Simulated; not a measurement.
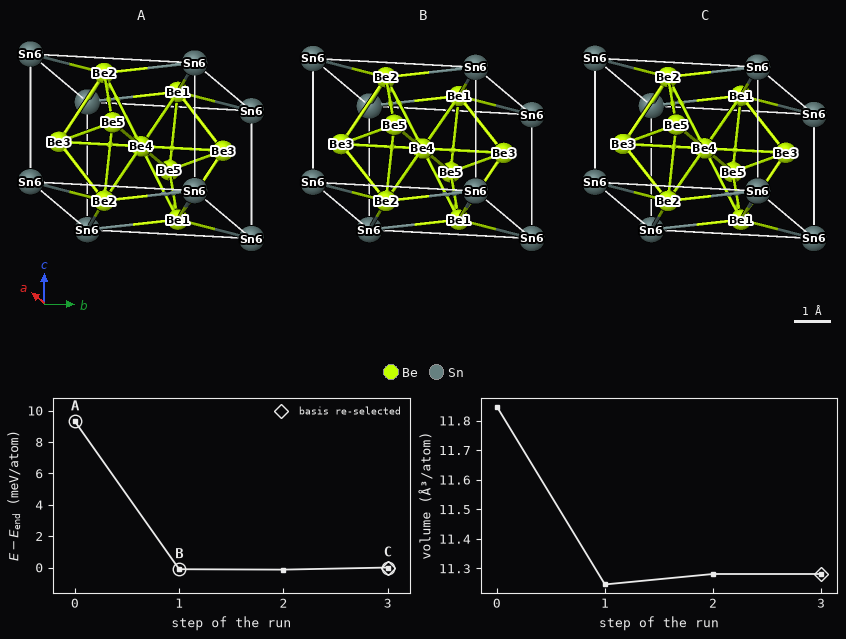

Frames of a relaxation of crystalline Be5Sn (a generated structure, set up in P6/mmm) (coarse preliminary run), marked on the history of the run. The picture is a ball-and-stick view of the cell of the calculation, seen from a free direction.

Method: DFT PBE, scalar-relativistic, plane waves, PAW. Settings: plane-wave cutoff 420 eV; k-point mesh 6 × 6 × 4; occupations gaussian; smearing width 0.1 eV; no spin polarisation; cell and atoms relaxed; force threshold 0.04 eV/Å; at most 70 steps.

What happens along the run?

Over 2 accepted moves (3 points after the start) the energy falls by 9.3 meV per atom. All forces vanish by symmetry, so only the cell relaxes. Pressure: −4.03 GPa at the start and −0.03 GPa at the end. The SCF was repeated once at an unchanged geometry on a basis and grid sized afresh for the cell, which shifted the energy by 0.1 meV per atom at most. No atom moves by more than 0.005 Å relative to the cell. Cell: a = b 4.673 → 4.628 Å (−1.0 %), c 3.759 → 3.649 Å (−2.9 %). Volume −4.8 %. Among the contacts that change: Be1–Be3 2.314 → 2.261 Å, Be1–Sn6 2.698 → 2.672 Å, Be3–Be4 2.336 → 2.314 Å. The space group stays P6/mmm (No. 191). Energy changes below include the shifts from bases selected anew. From step 0 to 1: volume −5.1 %, energy −9.4 meV per atom. From step 1 to 3: volume +0.3 %, energy +0.1 meV per atom.

```json
{"step": "0", "E − E(0), meV/atom": "0.00", "pressure, GPa": "-4.03", "volume, Å³/atom": "11.848", "note": ""}
{"step": "1", "E − E(0), meV/atom": "-9.42", "pressure, GPa": "0.27", "volume, Å³/atom": "11.246", "note": ""}
{"step": "2", "E − E(0), meV/atom": "-9.45", "pressure, GPa": "-0.02", "volume, Å³/atom": "11.281", "note": ""}
{"step": "3", "E − E(0), meV/atom": "-9.32", "pressure, GPa": "-0.03", "volume, Å³/atom": "11.281", "note": "same geometry, new basis"}
```

Limits of the set-up: the k-point mesh may be coarse for a cell with partly filled bands.

The PBE cell relaxation behind this (6 atoms in its input) took 8 s on one thread of Arm Neoverse V1, with a peak memory of 0.33 GiB. The command was `dft run input.yaml --threads 1 --pin off --max-ram 2048MiB --backend cpu --events-out ev --progress --plain --runs-dir out`. The host was shared, so the time is rough. The program was a development build.
